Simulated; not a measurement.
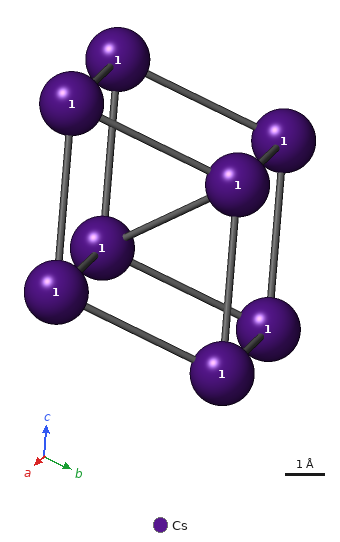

Fig. 1: The input geometry (ball-and-stick view of the cell of the calculation, seen slightly off an axis; atoms are numbered from 1 in the order of the input).

# Cs: single-point calculation

System: Cs (Im-3m, 1 atom in the cell).
Method: DFT, LDA, all-electron LAPW, scalar-relativistic, no spin polarisation.

Figures and captions count atoms from 1; the log counts them from 0 in places.

Input file
```yaml
crystal:
  lattice:
    - [-2.8845682518, 2.8845682518, 2.8845682518]
    - [2.8845682518, -2.8845682518, 2.8845682518]
    - [2.8845682518, 2.8845682518, -2.8845682518]
  atoms:
    - { symbol: Cs, position: [0.0, 0.0, 0.0] }
kpoints:
  mp_grid: { grid: [12, 12, 12] }
scf:
  occupations: { method: fermi_dirac, width: 0.05 }
hamiltonian:
  xc: lda
  pseudopotentials: { kind: all_electron, lapw: { basis_error: 0.0005 } }
output:
  forces: true
  stress: true
  eigenvalues: true
```

Machine: 1 thread of Intel Xeon (Sapphire Rapids), 176 GiB of memory available, shared host.

Launch command:
```bash
dft run input.yaml --threads 1 --pin off --max-ram 3072MiB --backend cpu --events-out ev --progress --plain --runs-dir out
```

The program's output
```
LAPW: plane waves up to 3.886 Å⁻¹, error target 5.0e-4 eV per atom; small_component_spin mean_spin; Cs in spheres of 2.498 Å, 19 of its electrons in bands, Dirac shells [] (how accurate: hamiltonian.pseudopotentials.lapw.basis_error, Limitations)
Engine: dft, x86_64-unknown-linux-gnu
Pseudopotentials: kind: all_electron
Pseudopotential: Cs, LAPW, valence charge 19, lapw/all_electron/scalar/gaussian/Cs, Koelling and Harmon's equation, gaussian nucleus
Functional definition: SPW92
  exchange = slater_x
  correlation = pw_c
Crystal: 1 atoms, lattice volume = 96.007 Å³
Basis set: ecut = 57.54818601176707 eV, 87 PW (Γ), exchange–correlation at level 2
Bands: 14, of which v1, the nominal top of the filled ones, is band 10 counted from 1 (9 counted from 0)
Symmetry: 48 space group operations
Space group: Im-3m (ITA 229), of the structure as read, at distance tolerance 4.6e-5 Å
k-points: 72 of 1728
Non-local potential: Cs, projectors of the file, none
Initial density: superposition of atomic densities (chi_scale 0.1, normalization cell)
Initial wavefunctions: plane waves of lowest kinetic energy (no species holds an atomic orbital)
Functional: x = slater, c = lda
iter 1 solved again at ethr=7.31e-6 eV; its pass at ethr=1.00e-1 eV (dr2=1.39e-3 eV) is discarded
SCF iter   1: F=—  HF=-211719.838438 eV  |F-HF|=—  |Δ(HF+E_count)|=         —  Δρ=7.94e-4  dr2=1.40e-3  ethr=7.31e-6  ⟨swp⟩=5.4  Hψ=7437  notcnv=0
preconditioner: auto → Kerker (q_TF=auto, 2.083 Å⁻¹)  [metal: Δε(μ)=0.045 eV  Ē_g=2.839 eV  σ=0.050 eV  W_gap=0.22  n_scr=12 (ndim 8)  ℏωp=3.8 eV  f_vac=0.000  D(μ)=1.64/eV (n_scr^D=12)]
SCF iter   2: F=—  HF=-211719.836080 eV  |F-HF|=—  |Δ(HF+E_count)|=   2.36e-3  Δρ=5.62e-4  dr2=7.98e-4  ethr=7.31e-6  ⟨swp⟩=2.0  Hψ=3296  notcnv=0
SCF iter   3: F=—  HF=-211719.836090 eV  |F-HF|=—  |Δ(HF+E_count)|=   1.03e-5  Δρ=3.57e-4  dr2=3.76e-4  ethr=4.20e-6  ⟨swp⟩=2.0  Hψ=3296  notcnv=0
SCF iter   4: F=—  HF=-211719.836231 eV  |F-HF|=—  |Δ(HF+E_count)|=   1.40e-4  Δρ=1.95e-4  dr2=1.28e-4  ethr=1.98e-6  ⟨swp⟩=2.0  Hψ=3296  notcnv=0
SCF iter   5: F=—  HF=-211719.836294 eV  |F-HF|=—  |Δ(HF+E_count)|=   6.37e-5  Δρ=6.36e-5  dr2=1.39e-5  ethr=6.74e-7  ⟨swp⟩=2.8  Hψ=3352  notcnv=0
iter 6 solved again at ethr=4.02e-9 eV; its pass at ethr=7.30e-8 eV (dr2=7.64e-7 eV) is discarded
SCF iter   6: F=—  HF=-211719.836296 eV  |F-HF|=—  |Δ(HF+E_count)|=   1.82e-6  Δρ=2.14e-5  dr2=7.64e-7  ethr=4.02e-9  ⟨swp⟩=2.0  Hψ=5352  notcnv=0
SCF iter   7: F=-211719.836297 eV  HF=-211719.836297 eV  |F-HF|=1.23e-8  |Δ(HF+E_count)|=   3.29e-7  Δρ=4.02e-6  dr2=2.93e-8  ethr=4.02e-9  ⟨swp⟩=2.8  Hψ=3352  notcnv=0
SCF 1 converged in 7 iterations: F = -211719.836297 eV  dr2 = 2.93e-8
```

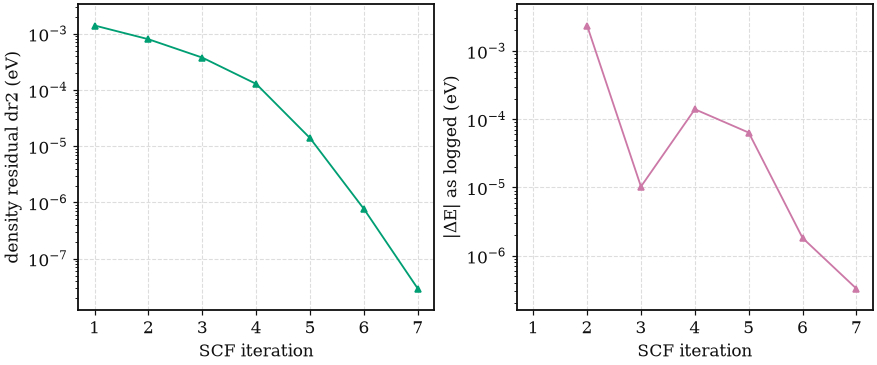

Fig. 2: Convergence of the self-consistent field: density residual dr2 and size of the energy change against the SCF iteration. The residual falls at every step.

```
SCF converged after 7 iterations
Free energy (F): -211719.836297 eV
Harris-Foulkes:  -211719.836297 eV  (|F-HF|=1.23e-8)
Internal energy: -211719.823586 eV  (E = F + TS)
E sigma→0 (E₀):  -211719.829941 eV
Entropy (-TS):   -0.012711 eV (-12.711 meV/atom)
Fermi energy:    4.125755 eV
--- Per-component energies (eV) ---
  E_band       = -744.053025
  E_kinetic    = 225017.174749
  E_xc         = -5072.336926
  E_electrostatic = -431664.661408  (all electrons and nuclei)
  E_smearing   = -0.012711  (= −TS)
  E_closure    = 0.000000  (closes the sum)
  E_atoms      = -211718.842150  (free atoms, spherical and without spin; not in F)
  Σ components = -211719.836297   (vs F -211719.836297, Δ=0.00e0)
  Basis errors (estimates in eV, not in F): energy 1.3e-4 per atom: plane waves 1.2e-4 (6.5e-5 summed), levels above the bands 4.9e-32, relativity 1.4e-9, radial functions 3.2e-6, core shells 1.7e-8; eigenvalues (radial functions only) 1.2e-6; not estimated: angular momenta, meshes, grids; target (lapw.basis_error) 5.0e-4; muffin-tin radii Cs 2.498 Å
--- Forces (eV/Å), atoms counted from 1 ---
  atom   1  Cs    -0.00000000     0.00000000    -0.00000000
  max |Σ_I F_I| component: 7.81e-32 eV/Å
--- Stress (GPa, compression-positive) ---
       -0.005798      -0.000000       0.000000
       -0.000000      -0.005798       0.000000
        0.000000       0.000000      -0.005798
  P = ⅓ Tr σ = -0.0058 GPa (-0.058 kbar)
--- Band table (eV; the first three rows and the last of 72) ---
  k-point 0: bands = ["-66.9788", "-66.9788", "-66.9788", "-66.9788", "-66.9788", "-19.6754", "-6.3027", "-6.3027", "-6.3027", "2.2518", "6.6645", "6.6645", "6.6645", "7.7102"]
  k-point 1: bands = ["-66.9788", "-66.9788", "-66.9788", "-66.9788", "-66.9788", "-19.6743", "-6.3210", "-6.3084", "-6.3028", "2.3458", "6.5667", "6.5903", "6.7581", "7.5434"]
  k-point 2: bands = ["-66.9788", "-66.9788", "-66.9788", "-66.9788", "-66.9788", "-19.6715", "-6.3699", "-6.3237", "-6.3031", "2.6153", "6.2969", "6.3395", "7.0356", "7.4301"]
  k-point 71: bands = ["-66.9788", "-66.9788", "-66.9788", "-66.9788", "-66.9788", "-19.6477", "-6.4812", "-6.4812", "-6.4812", "4.6254", "4.6254", "7.6108", "7.6108", "7.6108"]
```

Results in brief

| quantity | value |
| --- | --- |
| outcome | converged |
| space group (tolerance 0.01 Å) | Im-3m (229) |
| electrons in bands (core shells apart) | 19 |
| free energy | −211719.8363 eV |
| Fermi energy | 4.126 eV |
| pressure | −0.01 GPa |
| largest force (length of the vector) | under 0.001 eV/Å |
| wall time | 4.6 s |
| peak memory | 0.27 GiB |
